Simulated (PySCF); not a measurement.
**Al2H3Cl3: geometry relaxation**

System: Al2H3Cl3, SMILES [Cl][AlH-]1[Cl+][AlH2-][Cl+]1.
Method: PBE0-D3(BJ)/def2-SVP geometry optimisation, gas phase (PySCF 2.14.0).

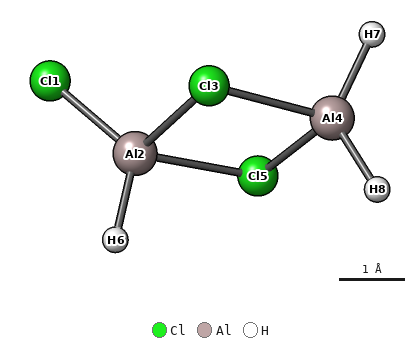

**Figure 1.** The input geometry (ball-and-stick view, seen at a tilt; atoms are numbered from 1 in the order of the input). Sticks mark near contacts.

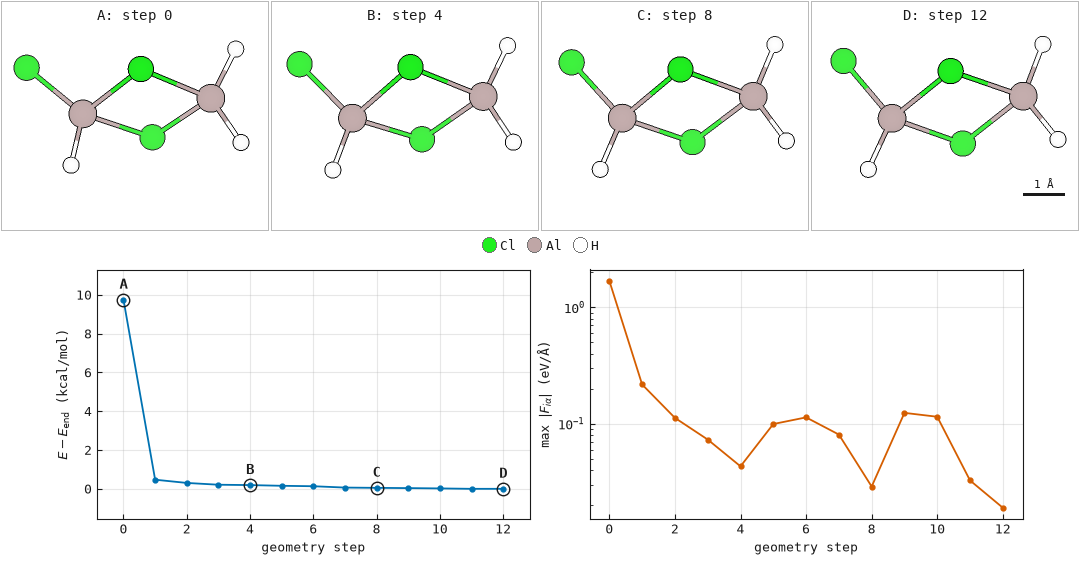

**Figure 2.** Frames of the relaxation (ball-and-stick view, seen at a tilt) above the curves, on which the letters mark them (steps are counted from 0).

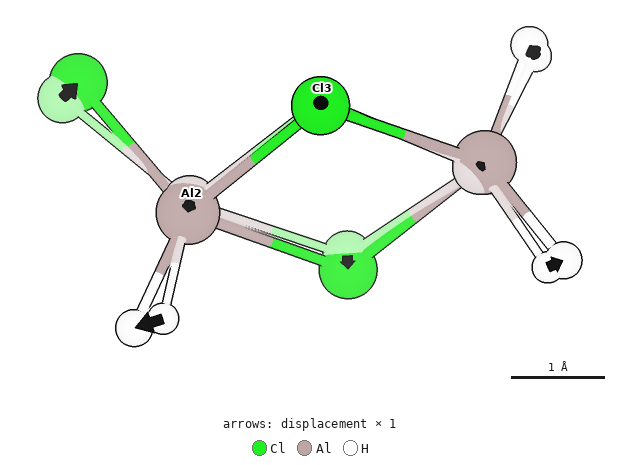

**Figure 3.** Start (faint) and end (solid) with the displacements as black arrows, at true length (ball-and-stick view, seen at a tilt). The two geometries are laid on each other by the best rigid fit. The largest move after the best rigid fit is that of H6, 0.33 Å. Largest moves by element: H 0.33 Å, Cl 0.25 Å, Al 0.13 Å. Among the contacts that change: Al4–Cl5 2.211 → 2.322 Å, Cl1–Al2 1.987 → 2.098 Å, Cl3–Al4 2.220 → 2.325 Å, Al2–Cl3 2.209 → 2.290 Å. Among the angles that change: Cl3–Al2–H6 103.8° → 111.4°, Cl1–Al2–Cl3 114.6° → 107.1°, Cl5–Al2–H6 103.7° → 110.1°. Over 12 geometry steps the energy falls by 9.75 kcal/mol. Largest force component: 1.7 eV/Å at the start, 0.019 eV/Å at the end. (Atoms are counted from 1 in the order of the input.)

These pictures come from the run below.

## Input
```
{"job": {"xc": "PBE0", "basis": "def2-SVP", "d3": "d3bj", "grid": 1, "shake": 0.01, "kind": "geom"}, "charge": 0, "multiplicity": 1}
Cl    -3.014250     0.947380     0.341110
Al    -1.512810    -0.265340    -0.133300
Cl     0.007250    -0.509530     1.451110
Al     1.612370     0.225390     0.105220
Cl     0.066390     0.636550    -1.421270
H     -1.677950    -1.662950    -0.694510
H      2.108590     1.564260     0.657190
H      2.465550    -0.954900    -0.358010
```

The first line tells a small driver script what to run in PySCF; the rest is the geometry in Å.

Command:
```bash
OMP_NUM_THREADS=1 python <driver script> task.json out
```

## Output
```
step   0  E = -1866.21360305  max force = 0.032864
step   1  E = -1866.22838917  max force = 0.004230
step   2  E = -1866.22865522  max force = 0.002186
step   3  E = -1866.22880253  max force = 0.001423
step   4  E = -1866.22883189  max force = 0.000838
step   5  E = -1866.22889011  max force = 0.001936
step   6  E = -1866.22892600  max force = 0.002208
step   7  E = -1866.22903622  max force = 0.001570
step   8  E = -1866.22905948  max force = 0.000561
step   9  E = -1866.22908024  max force = 0.002413
step  10  E = -1866.22910601  max force = 0.002235
step  11  E = -1866.22913953  max force = 0.000634
step  12  E = -1866.22913879  max force = 0.000370
optimisation converged
```

## Trajectory as extended XYZ (Å, eV, eV/Å), 13 frames, from step=0 to step=12
```
8
Properties=species:S:1:pos:R:3:forces:R:3 step=0 energy=-50782.25875
Cl   -3.0143    0.9474    0.3411   -1.6900   1.5399   0.5929
Al   -1.5128   -0.2653   -0.1333    1.0267  -1.2910  -0.6074
Cl    0.0073   -0.5095    1.4511   -0.0816  -0.3574   1.6129
Al    1.6124    0.2254    0.1052    0.6604   0.1295   0.0972
Cl    0.0664    0.6365   -1.4213   -0.2565   0.7720  -1.3886
H    -1.6780   -1.6629   -0.6945   -0.3528  -0.8149  -0.3476
H     2.1086    1.5643    0.6572    0.2686   0.6338   0.2648
H     2.4655   -0.9549   -0.3580    0.4252  -0.6119  -0.2242
8
Properties=species:S:1:pos:R:3:forces:R:3 step=1 energy=-50782.66110
Cl   -3.0573    0.9909    0.3657    0.1409  -0.0481  -0.0037
Al   -1.5281   -0.3491   -0.1681    0.0950  -0.0884   0.0122
Cl    0.0126   -0.5185    1.5477   -0.1167   0.0441  -0.0635
Al    1.6542    0.2648    0.1194    0.2175   0.0510   0.0282
Cl    0.0448    0.6829   -1.4971   -0.1037   0.0246   0.0267
H    -1.7732   -1.7856   -0.7463   -0.0880   0.0239   0.0177
H     2.1614    1.6503    0.6819   -0.0440  -0.0393  -0.0281
H     2.5416   -0.9549   -0.3573   -0.1011   0.0321   0.0106
8
Properties=species:S:1:pos:R:3:forces:R:3 step=2 energy=-50782.66834
Cl   -3.0247    0.9980    0.3864    0.0695  -0.0124   0.0102
Al   -1.5241   -0.3610   -0.1649    0.0984  -0.0732   0.0081
Cl    0.0192   -0.5198    1.5415   -0.0816   0.0202  -0.0319
Al    1.6585    0.2710    0.1126    0.1124   0.0540   0.0233
Cl    0.0365    0.6784   -1.4974   -0.0756   0.0141   0.0016
H    -1.8010   -1.7927   -0.7386   -0.0628   0.0132   0.0114
H     2.1577    1.6568    0.6711   -0.0191   0.0007  -0.0115
H     2.5339   -0.9498   -0.3649   -0.0413  -0.0165  -0.0112
8
Properties=species:S:1:pos:R:3:forces:R:3 step=3 energy=-50782.67235
Cl   -2.9453    1.0147    0.4499   -0.0732   0.0411   0.0234
Al   -1.5146   -0.3899   -0.1484    0.0645  -0.0285  -0.0011
Cl    0.0430   -0.5276    1.5285    0.0088  -0.0210   0.0262
Al    1.6663    0.2882    0.0881   -0.0315   0.0259   0.0020
Cl    0.0086    0.6613   -1.5035   -0.0019  -0.0122  -0.0347
H    -1.8703   -1.8083   -0.7091   -0.0030  -0.0024   0.0053
H     2.1463    1.6820    0.6361    0.0112   0.0205  -0.0014
H     2.5219   -0.9395   -0.3957    0.0251  -0.0235  -0.0196
8
Properties=species:S:1:pos:R:3:forces:R:3 step=4 energy=-50782.67315
Cl   -2.9486    1.0087    0.4592   -0.0431   0.0229   0.0170
Al   -1.5132   -0.3933   -0.1409    0.0378  -0.0123   0.0029
Cl    0.0513   -0.5279    1.5304    0.0058  -0.0093   0.0107
Al    1.6659    0.2931    0.0815   -0.0154   0.0133  -0.0041
Cl    0.0019    0.6563   -1.5068   -0.0015  -0.0152  -0.0184
H    -1.8704   -1.8123   -0.6987   -0.0001  -0.0051   0.0070
H     2.1441    1.6897    0.6261    0.0048   0.0103  -0.0050
H     2.5250   -0.9334   -0.4050    0.0118  -0.0046  -0.0101
8
Properties=species:S:1:pos:R:3:forces:R:3 step=5 energy=-50782.67473
Cl   -2.9453    0.9759    0.5349    0.0731  -0.0511  -0.0198
Al   -1.5033   -0.4218   -0.0886   -0.0995   0.0648   0.0227
Cl    0.1101   -0.5257    1.5346   -0.0031   0.0298  -0.0411
Al    1.6637    0.3274    0.0304    0.0139  -0.0381  -0.0273
Cl   -0.0489    0.6146   -1.5280    0.0246  -0.0285   0.0479
H    -1.8831   -1.8457   -0.6179    0.0238  -0.0151   0.0129
H     2.1214    1.7428    0.5499   -0.0140  -0.0158  -0.0167
H     2.5414   -0.8868   -0.4694   -0.0188   0.0541   0.0214
8
Properties=species:S:1:pos:R:3:forces:R:3 step=6 energy=-50782.67571
Cl   -2.9411    0.9657    0.5600    0.0846  -0.0575  -0.0282
Al   -1.5018   -0.4330   -0.0700   -0.1135   0.0669   0.0236
Cl    0.1297   -0.5210    1.5341   -0.0034   0.0298  -0.0373
Al    1.6620    0.3399    0.0114    0.0086  -0.0342  -0.0243
Cl   -0.0659    0.5919   -1.5355    0.0284  -0.0261   0.0461
H    -1.8844   -1.8622   -0.5829    0.0233  -0.0126   0.0125
H     2.1061    1.7638    0.5183   -0.0143  -0.0115  -0.0152
H     2.5514   -0.8643   -0.4895   -0.0137   0.0452   0.0227
8
Properties=species:S:1:pos:R:3:forces:R:3 step=7 energy=-50782.67871
Cl   -2.9144    0.9338    0.6421    0.0541  -0.0385  -0.0425
Al   -1.4982   -0.4803    0.0009   -0.0808   0.0210   0.0077
Cl    0.1999   -0.4943    1.5288    0.0203  -0.0057   0.0318
Al    1.6503    0.3897   -0.0614   -0.0249   0.0131   0.0061
Cl   -0.1230    0.4749   -1.5648    0.0197   0.0158  -0.0182
H    -1.8806   -1.9359   -0.4314   -0.0010   0.0011   0.0035
H     2.0181    1.8531    0.3859   -0.0098   0.0165  -0.0054
H     2.6039   -0.7602   -0.5543    0.0224  -0.0233   0.0170
8
Properties=species:S:1:pos:R:3:forces:R:3 step=8 energy=-50782.67934
Cl   -2.9176    0.9412    0.6110    0.0192  -0.0122  -0.0236
Al   -1.5016   -0.4743   -0.0180   -0.0289  -0.0014   0.0000
Cl    0.1809   -0.4978    1.5304    0.0077  -0.0014   0.0176
Al    1.6512    0.3822   -0.0418   -0.0187   0.0193   0.0089
Cl   -0.1047    0.4864   -1.5626    0.0133  -0.0028  -0.0169
H    -1.8786   -1.9285   -0.4601   -0.0051   0.0031   0.0036
H     2.0206    1.8435    0.4107   -0.0057   0.0175  -0.0027
H     2.6058   -0.7717   -0.5239    0.0182  -0.0221   0.0129
8
Properties=species:S:1:pos:R:3:forces:R:3 step=9 energy=-50782.67990
Cl   -2.9114    0.9508    0.5369   -0.0895   0.0700   0.0224
Al   -1.5065   -0.4815   -0.0500    0.1241  -0.0702  -0.0229
Cl    0.1497   -0.4975    1.5338   -0.0126  -0.0065  -0.0001
Al    1.6469    0.3860   -0.0072    0.0057   0.0395   0.0195
Cl   -0.0649    0.4568   -1.5722   -0.0129  -0.0325  -0.0248
H    -1.8738   -1.9401   -0.4845   -0.0204   0.0048  -0.0011
H     1.9760    1.8616    0.4310    0.0020   0.0124   0.0017
H     2.6399   -0.7552   -0.4419    0.0037  -0.0175   0.0053
8
Properties=species:S:1:pos:R:3:forces:R:3 step=10 energy=-50782.68061
Cl   -2.9099    0.9492    0.5173   -0.0792   0.0617   0.0217
Al   -1.5040   -0.4891   -0.0559    0.1149  -0.0541  -0.0195
Cl    0.1458   -0.4965    1.5357   -0.0190  -0.0065  -0.0106
Al    1.6451    0.3939    0.0004    0.0166   0.0291   0.0139
Cl   -0.0549    0.4382   -1.5788   -0.0112  -0.0320  -0.0105
H    -1.8749   -1.9480   -0.4857   -0.0157   0.0010  -0.0002
H     1.9571    1.8763    0.4302   -0.0003   0.0027  -0.0011
H     2.6519   -0.7432   -0.4174   -0.0060  -0.0019   0.0064
8
Properties=species:S:1:pos:R:3:forces:R:3 step=11 energy=-50782.68152
Cl   -2.9134    0.9436    0.4962   -0.0111   0.0075   0.0020
Al   -1.4978   -0.4990   -0.0627    0.0326   0.0029  -0.0033
Cl    0.1419   -0.4952    1.5379   -0.0178  -0.0025  -0.0183
Al    1.6440    0.4059    0.0095    0.0165   0.0066   0.0018
Cl   -0.0430    0.4154   -1.5868   -0.0044  -0.0192   0.0117
H    -1.8763   -1.9573   -0.4882   -0.0033  -0.0030   0.0029
H     1.9376    1.8953    0.4295   -0.0052  -0.0039  -0.0031
H     2.6632   -0.7279   -0.3896   -0.0073   0.0116   0.0065
8
Properties=species:S:1:pos:R:3:forces:R:3 step=12 energy=-50782.68150
Cl   -2.9116    0.9406    0.4805   -0.0047   0.0023  -0.0011
Al   -1.4955   -0.5067   -0.0675    0.0190   0.0057  -0.0011
Cl    0.1382   -0.4945    1.5377   -0.0090  -0.0054  -0.0098
Al    1.6423    0.4143    0.0154    0.0088   0.0052   0.0021
Cl   -0.0338    0.3954   -1.5915   -0.0100  -0.0096   0.0055
H    -1.8757   -1.9668   -0.4856   -0.0014  -0.0021   0.0016
H     1.9166    1.9095    0.4259   -0.0035   0.0000  -0.0002
H     2.6755   -0.7109   -0.3690    0.0007   0.0039   0.0029
```

## Results in brief

```csv
quantity,value
outcome,converged
total energy,−1866.229139 hartree
dipole moment,1.44 D
point group,C1
hardware,"1 CPU thread, shared host"
wall time,59 s
peak memory,0.44 GiB
```

Hardware: one thread of Arm Neoverse V1. The machine was shared with other jobs.
